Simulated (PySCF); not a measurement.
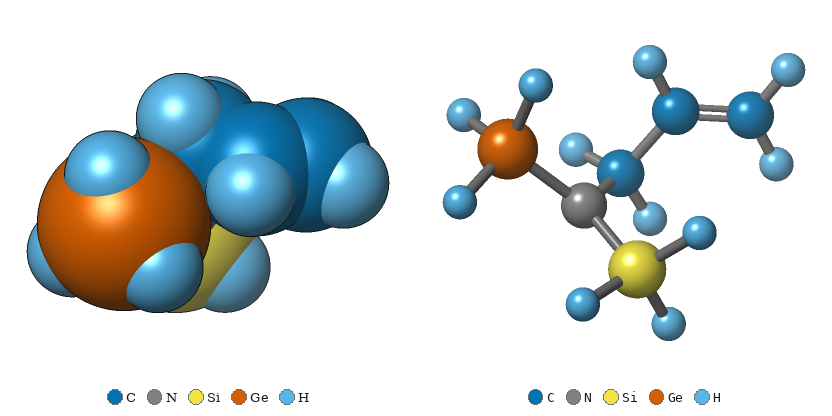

Two views of one molecule.

The computed structure is the end point of a GFN2-xTB optimisation. No frequency run is at hand to confirm it as a minimum.

**Which formula does it have?**

C₃H₁₁GeNSi, 17 atoms: 3 carbon, 11 hydrogen, 1 germanium, 1 nitrogen and 1 silicon.

**Write the SMILES.**

C=CC[N]([SiH3])[GeH3]

**Give the symmetry (Schoenflies symbol).**

C1.

**Name some functional groups or characteristic bonds that it holds.**

Among them: alkene, Si–H bond, Si–N bond.

**Count the bonded pairs by element.**

5 C–H, 3 Si–H, 3 Ge–H, 2 C–C, 1 C–N, 1 N–Si, 1 Ge–N.

More results for the same structure follow; atom numbers are the same in all pictures, views and colours differ.

### Geometry

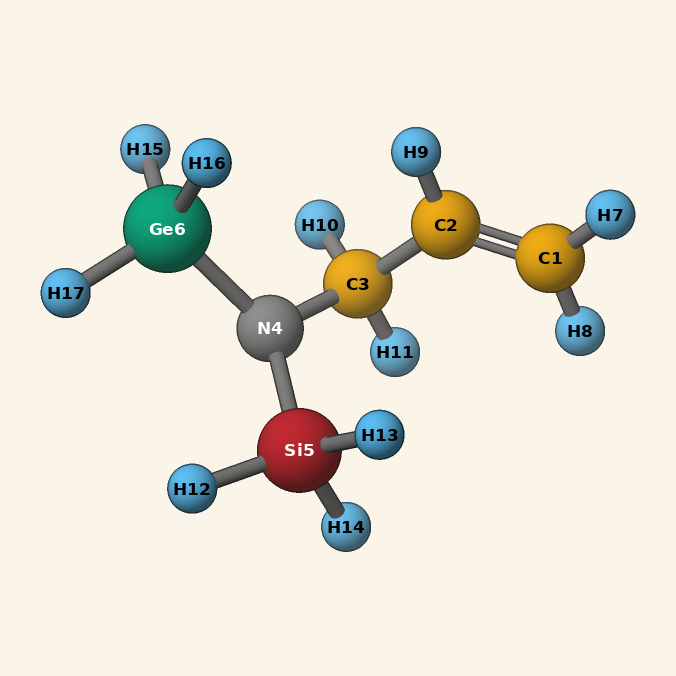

The atoms are numbered. No frequency run is at hand to confirm it as a minimum.

Give the bond lengths.

```
   bond  length (Å)
  C1–C2       1.319
  C1–H7       1.077
  C1–H8       1.078
  C2–C3       1.496
  C2–H9       1.085
  C3–N4       1.456
 C3–H10       1.099
 C3–H11       1.093
 N4–Si5       1.733
 N4–Ge6       1.828
Si5–H12       1.462
Si5–H13       1.470
Si5–H14       1.465
Ge6–H15       1.501
Ge6–H16       1.508
Ge6–H17       1.492
```

### Spin–spin coupling

No frequency run is at hand to confirm it as a minimum. Properties computed with B3LYP/pcJ-1 (pcSseg-1 on Ge) indirect spin-spin coupling, non-relativistic, gas phase (PySCF 2.14.0). Isotopes: 13C, 1H, 15N, 29Si.

Give the spin–spin coupling constants of these pairs, with the number of bonds between them: N4/Si5, Si5/H12, N4/H14, N4/H12, N4/H13, N4/H15, N4/H10, N4/H17, N4/H16, Si5/H15, Si5/H17, Si5/H16.

```
    pair  bonds apart  J (Hz)
 N4, Si5            1     9.6
Si5, H12            1  −217.6
 N4, H14            2    −5.2
 N4, H12            2    −8.2
 N4, H13            2    −2.1
 N4, H15            2    −4.8
 N4, H10            2    −0.9
 N4, H17            2    −8.5
 N4, H16            2    −1.7
Si5, H15            3    −8.7
Si5, H17            3    −0.8
Si5, H16            3     0.9
```

### Dipole moment

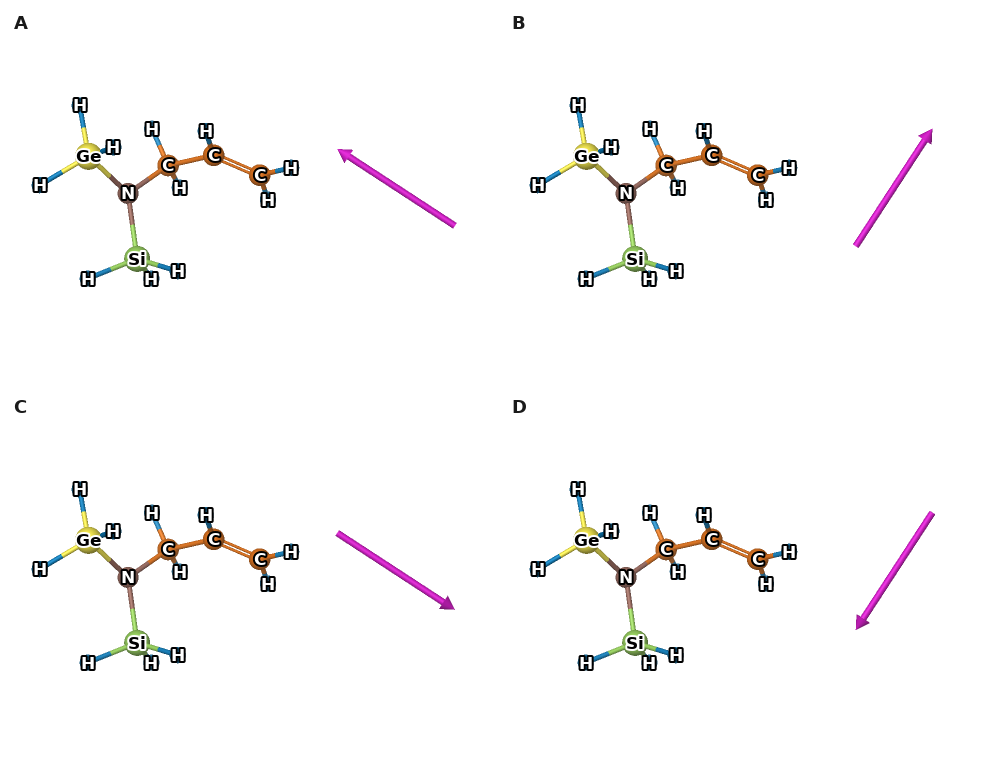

The same molecule four times, each with an arrow. No frequency run is at hand to confirm it as a minimum. Method: B3LYP/pcJ-1 (pcSseg-1 on Ge), gas phase (PySCF 2.14.0).

**Which arrow points along the dipole moment, from the negative to the positive end?**

B. The dipole moment is 0.55 D.

### Quadrupole coupling

No frequency run is at hand to confirm it as a minimum. Electric field gradients from the ground-state density, B3LYP/pcJ-1 (pcSseg-1 on Ge) (PySCF 2.14.0), non-relativistic apart from any core potentials.

Give the largest field-gradient component, the quadrupole coupling constant and the asymmetry for 14N at N4 (Q = 20.44 mb), 73Ge at Ge6 (Q = −196 mb), 2H at H7 (Q = 2.86 mb), 2H at H8 (Q = 2.86 mb).

```json
{"atom": "N4", "V_zz (a.u.)": "−0.893", "e²qQ/h (MHz)": "−4.29", "η": "0.50"}
{"atom": "Ge6", "V_zz (a.u.)": "0.912", "e²qQ/h (MHz)": "−42.0", "η": "0.10"}
{"atom": "H7", "V_zz (a.u.)": "0.326", "e²qQ/h (MHz)": "0.219", "η": "0.06"}
{"atom": "H8", "V_zz (a.u.)": "0.324", "e²qQ/h (MHz)": "0.217", "η": "0.06"}
```

The geometry is semi-empirical. Around Ge, Si such bond lengths and angles can be off by a tenth of an ångström or more and by several degrees, and values that hang on the shape move with them.

Timing: the PySCF run behind this (17 atoms in its input) took 2 min of wall time on one thread (processor not recorded).
